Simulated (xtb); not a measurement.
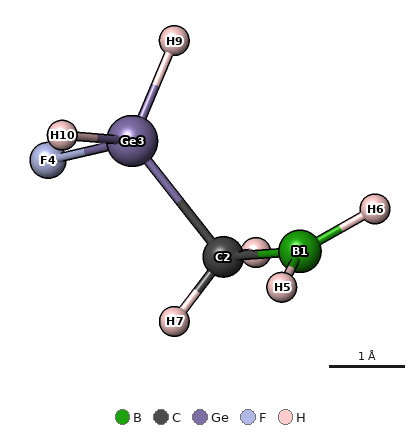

Figure 1. The structure as given in the input (ball-and-stick view, seen at a tilt; atoms are numbered from 1 in the order of the input). Sticks mark near contacts. Bond lengths as drawn: B–C 1.55 Å, B–H 1.17 Å, C–Ge 1.99 Å, C–H 1.09 Å, F–Ge 1.76 Å and Ge–H 1.51 Å.

## Geometry relaxation of CH₆BFGe (part 1 of 3)

- system: CH₆BFGe
- method: GFN1-xTB (xtb 6.7.1 later snapshot)

The geometry comes from this level: GFN2-xTB.

The input (struc.xyz):
```
10
CH6BFGe
B     -1.42667     0.76463    -0.39703
C     -0.52896    -0.49992    -0.36355
Ge     1.20555    -0.06451     0.50239
F      2.12087    -1.56591     0.40772
H     -1.36449     1.50500    -1.29978
H     -2.14236     1.00178     0.49728
H     -0.25429    -0.88368    -1.34797
H     -0.93270    -1.32310     0.22925
H      1.19477     0.17948     1.99043
H      2.12828     0.88624    -0.21872
```

Launched with:
```bash
xtb struc.xyz --chrg 0 --gfn1 -o vtight > out.txt
```

Output:
```
* xtb version 6.7.1
   ID    Z sym.   atoms
    1    5 B      1
    2    6 C      2
    3   32 Ge     3
    4    9 F      4
    5    1 H      5-10

           -------------------------------------------------
          |                Calculation Setup                |
           -------------------------------------------------

          program call               : xtb struc.xyz --chrg 0 --gfn1 -o vtight
          coordinate file            : struc.xyz
          omp threads                :                     1

########################################################################
[WARNING] Please study the warnings concerning your input carefully
-1- prog_main_parseArguments: The use of '--gfn1' is discouraged, please use '--gfn 1' next time
########################################################################

           -------------------------------------------------
          |                 G F N 1 - x T B                 |
           -------------------------------------------------

      * Hamiltonian:
        H0-scaling (s, p, d)           1.850000    2.250000    2.000000
        zeta-weighting                 0.000000
      * Dispersion:
        s8                             2.400000
        a1                             0.630000
        a2                             5.000000
        s9                             0.000000
      * Repulsion:
        kExp                           1.500000
        rExp                           1.000000
      * Coulomb:
        alpha                          2.000000
        third order                    atomic
        anisotropic                    false
      * Halogen bond correction:
        rad-scale                      1.300000
        damping                        0.440000

          ...................................................
          :                      SETUP                      :
          :.................................................:
          :  # basis functions                  34          :
          :  # atomic orbitals                  33          :
          :  # shells                           21          :
          :  # electrons                        24          :
          :  # halogen bonds                     0          :
          :  max. iterations                   250          :
          :  Hamiltonian                  GFN1-xTB          :
          :  restarted?                      false          :
          :  GBSA solvation                  false          :
          :  PC potential                    false          :
          :  electronic temp.          300.0000000     K    :
          :  accuracy                    1.0000000          :
          :  -> integral cutoff          0.2500000E+02      :
          :  -> integral neglect         0.1000000E-07      :
          :  -> SCF convergence          0.1000000E-05 Eh   :
          :  -> wf. convergence          0.2000000E-04 e    :
          :  Broyden damping             0.4000000          :
          :  net charge                          0          :
          :  unpaired electrons                  0          :
          ...................................................

 iter      E             dE          RMSdq      gap      omega  full diag
   1    -13.5698776 -0.135699E+02  0.697E+00    4.86       0.0  T
   2    -13.5740327 -0.415503E-02  0.419E+00    4.78       1.0  T
   3    -13.3860836  0.187949E+00  0.326E+00    4.19       1.0  T
   4    -13.6308414 -0.244758E+00  0.740E-01    4.40       1.0  T
   5    -13.6398989 -0.905758E-02  0.127E-01    4.64       1.0  T
   6    -13.6399411 -0.421895E-04  0.490E-02    4.63       1.0  T
   7    -13.6399557 -0.146107E-04  0.128E-02    4.63       2.5  T
   8    -13.6399569 -0.119004E-05  0.187E-03    4.63      16.9  T
   9    -13.6399570 -0.512542E-07  0.756E-04    4.63      41.8  T
  10    -13.6399570 -0.977556E-08  0.346E-04    4.63      91.3  T
  11    -13.6399570 -0.250582E-08  0.342E-05    4.63     923.6  T
  12    -13.6399570 -0.226290E-10  0.606E-06    4.63    5219.3  T

   *** convergence criteria satisfied after 12 iterations ***

         #    Occupation            Energy/Eh            Energy/eV
      -------------------------------------------------------------
         1        2.0000           -0.7897796             -21.4910
       ...           ...                  ...                  ...
         6        2.0000           -0.5115061             -13.9188
         7        2.0000           -0.5083532             -13.8330
         8        2.0000           -0.5052351             -13.7481
         9        2.0000           -0.4826991             -13.1349
        10        2.0000           -0.4736484             -12.8886
        11        2.0000           -0.4657225             -12.6730
        12        2.0000           -0.4581864             -12.4679 (HOMO)
        13                         -0.2879172              -7.8346 (LUMO)
        14                         -0.2194194              -5.9707
        15                         -0.2004474              -5.4545
        16                         -0.1759804              -4.7887
        17                         -0.1745269              -4.7491
       ...                                ...                  ...
        33                          0.5518717              15.0172
      -------------------------------------------------------------
                  HL-Gap            0.1702692 Eh            4.6333 eV
             Fermi-level           -0.3730518 Eh          -10.1513 eV

 SCC (total)                   0 d,  0 h,  0 min,  0.007 sec
 SCC setup                      ...        0 min,  0.000 sec (  1.167%)
 Dispersion                     ...        0 min,  0.000 sec (  1.004%)
 classical contributions        ...        0 min,  0.000 sec (  0.128%)
 integral evaluation            ...        0 min,  0.001 sec ( 20.312%)
 iterations                     ...        0 min,  0.003 sec ( 39.930%)
 molecular gradient             ...        0 min,  0.003 sec ( 35.849%)
 printout                       ...        0 min,  0.000 sec (  1.392%)

         :::::::::::::::::::::::::::::::::::::::::::::::::::::
         ::                     SUMMARY                     ::
         :::::::::::::::::::::::::::::::::::::::::::::::::::::
         :: total energy             -13.541752178024 Eh    ::
         :: gradient norm              0.030295171828 Eh/a0 ::
         :: HOMO-LUMO gap              4.633260294286 eV    ::
         ::.................................................::
         :: SCC energy               -13.639956999711 Eh    ::
         :: -> electrostatic           0.040375557843 Eh    ::
         :: repulsion energy           0.100887053751 Eh    ::
         :: dispersion energy         -0.002682232064 Eh    ::
         :: halogen bond corr.         0.000000000000 Eh    ::
         :: add. restraining           0.000000000000 Eh    ::
         :: total charge               0.000000000000 e     ::
         :::::::::::::::::::::::::::::::::::::::::::::::::::::

      -----------------------------------------------------------
     |                   =====================                   |
     |                        A N C O P T                        |
     |                   =====================                   |
     |               Approximate Normal Coordinate               |
     |                Rational Function Optimizer                |
      -----------------------------------------------------------

          ...................................................
          :                      SETUP                      :
          :.................................................:
          :   optimization level         verytight          :
          :   max. optcycles                   200          :
          :   ANC micro-cycles                  20          :
          :   degrees of freedom                24          :
          :.................................................:
          :   RF solver                   davidson          :
          :   write xtbopt.log                true          :
          :   linear?                        false          :
          :   energy convergence         0.1000000E-06 Eh   :
          :   grad. convergence          0.2000000E-03 Eh/α :
          :   maximum RF displ.          1.0000000          :
          :   Hlow (freq-cutoff)         0.1000000E-01      :
          :   Hmax (freq-cutoff)         5.0000000          :
          :   S6 in model hess.         20.0000000          :
          ...................................................

generating ANC from exact Hessian ...
Using Lindh-Hessian (1995)
 Shifting diagonal of input Hessian by    8.5717098035610305E-003
 Lowest  eigenvalues of input Hessian
    0.000000    0.000000    0.000000    0.000000    0.000000    0.000000
    0.010000    0.011209    0.011870    0.017329    0.020754    0.022911
    0.030364    0.032194    0.036709    0.038184    0.041073    0.061322
 Highest eigenvalues
    0.517189    0.739522    0.879691    0.963892    1.072260    1.122180

........................................................................
.............................. CYCLE    1 ..............................
........................................................................

 iter      E             dE          RMSdq      gap      omega  full diag
   1    -13.6399570 -0.136400E+02  0.919E-07    4.63       0.0  T
   2    -13.6399570  0.124345E-13  0.254E-07    4.63  100000.0  T
   3    -13.6399570 -0.230926E-13  0.250E-07    4.63  100000.0  T
     SCC iter.                  ...        0 min,  0.001 sec
     gradient                   ...        0 min,  0.003 sec
 * total energy  :   -13.5417522 Eh     change       -0.6590284E-12 Eh
   gradient norm :     0.0302951 Eh/α   predicted     0.0000000E+00 (-100.00%)
   displ. norm   :     0.1937053 α      lambda       -0.2570071E-02
   maximum displ.:     0.1129379 α      in ANC's #6, #8, #5, ...

........................................................................
.............................. CYCLE    2 ..............................
........................................................................

 iter      E             dE          RMSdq      gap      omega  full diag
   1    -13.6427220 -0.136427E+02  0.551E-02    4.66       0.0  T
   2    -13.6427275 -0.548183E-05  0.493E-02    4.68       1.0  T
   3    -13.6427646 -0.370775E-04  0.205E-02    4.68       1.5  T
   4    -13.6427670 -0.241328E-05  0.886E-03    4.68       3.6  T
   5    -13.6427671 -0.135335E-06  0.204E-03    4.68      15.5  T
   6    -13.6427672 -0.225099E-07  0.249E-04    4.68     127.2  T
   7    -13.6427672 -0.511752E-09  0.548E-05    4.68     576.9  T
   8    -13.6427672 -0.276650E-10  0.157E-06    4.68   20165.0  T
     SCC iter.                  ...        0 min,  0.002 sec
     gradient                   ...        0 min,  0.003 sec
 * total energy  :   -13.5433991 Eh     change       -0.1646940E-02 Eh
   gradient norm :     0.0117415 Eh/α   predicted    -0.1333250E-02 ( -19.05%)
   displ. norm   :     0.1765949 α      lambda       -0.7196644E-03
   maximum displ.:     0.1059011 α      in ANC's #2, #5, #6, ...

........................................................................
.............................. CYCLE    3 ..............................
........................................................................

 iter      E             dE          RMSdq      gap      omega  full diag
   1    -13.6440222 -0.136440E+02  0.298E-02    4.73       0.0  T
   2    -13.6440233 -0.114349E-05  0.288E-02    4.74       1.1  T
   3    -13.6440373 -0.139601E-04  0.120E-02    4.74       2.6  T
   4    -13.6440374 -0.104085E-06  0.646E-03    4.75       4.9  T
   5    -13.6440376 -0.186202E-06  0.101E-03    4.75      31.3  T
   6    -13.6440376 -0.664379E-08  0.749E-05    4.75     422.3  T
   7    -13.6440376 -0.498801E-11  0.217E-05    4.75    1455.6  T
     SCC iter.                  ...        0 min,  0.001 sec
     gradient                   ...        0 min,  0.003 sec
 * total energy  :   -13.5435510 Eh     change       -0.1518435E-03 Eh
   gradient norm :     0.0082417 Eh/α   predicted    -0.3710523E-03 ( 144.36%)
   displ. norm   :     0.0838395 α      lambda       -0.4622658E-03
   maximum displ.:     0.0568885 α      in ANC's #8, #9, #12, ...

........................................................................
.............................. CYCLE    4 ..............................
........................................................................
```

Run time: the xtb run behind this (10 atoms in its input) needed 0.096 s (wall time) on one thread of Arm Neoverse V1. The host was shared, so the time is rough.
